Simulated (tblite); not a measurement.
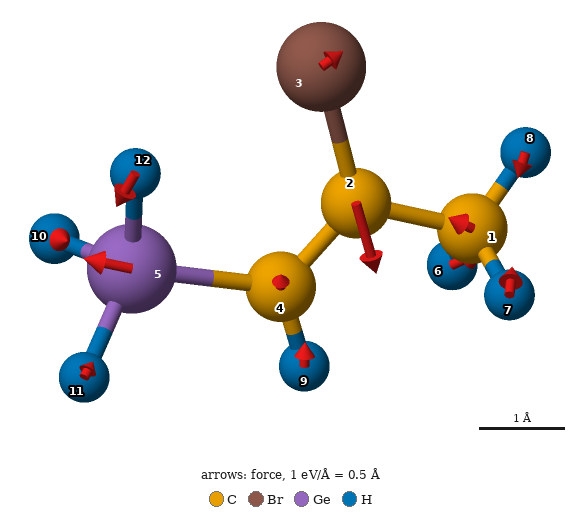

Starting geometry of C₃H₇BrGe with the computed forces as red arrows. Style: ball-and-stick. Shown at a tilt.

All numbers below come from GFN2-xTB geometry optimisation, gas phase (tblite 0.8.0). 

Question: Is this structure relaxed? If not, where do the atoms go?

Answer: It isn't relaxed: the largest force vector, on C2, is 1.92 eV/Å. The final displacements follow the starting forces only in part (cosine between the two patterns 0.34). After 90 geometry steps the energy has fallen by 12.2 kcal/mol. H7 moves most after the best rigid fit: 1.05 Å. By element the largest moves are H 1.05 Å, Br 0.28 Å, C 0.19 Å, Ge 0.08 Å. Near-neighbour distances that change, for instance: Ge5–H10 1.556 → 1.491 Å, Ge5–H12 1.551 → 1.491 Å, C2–Br3 1.873 → 1.917 Å, C1–C2 1.526 → 1.488 Å. Among the angles between lasting bonds that change: C1–C2–C4 114.8° → 128.1°, C1–C2–Br3 122.9° → 114.0°, C2–C1–H6 103.0° → 110.4°. Among other motions, groups turn about C1–C2 by about 45°, C4–Ge5 by about 40°. The run took 0.78 s on 1 thread of Arm Neoverse N1, with other jobs on the host.
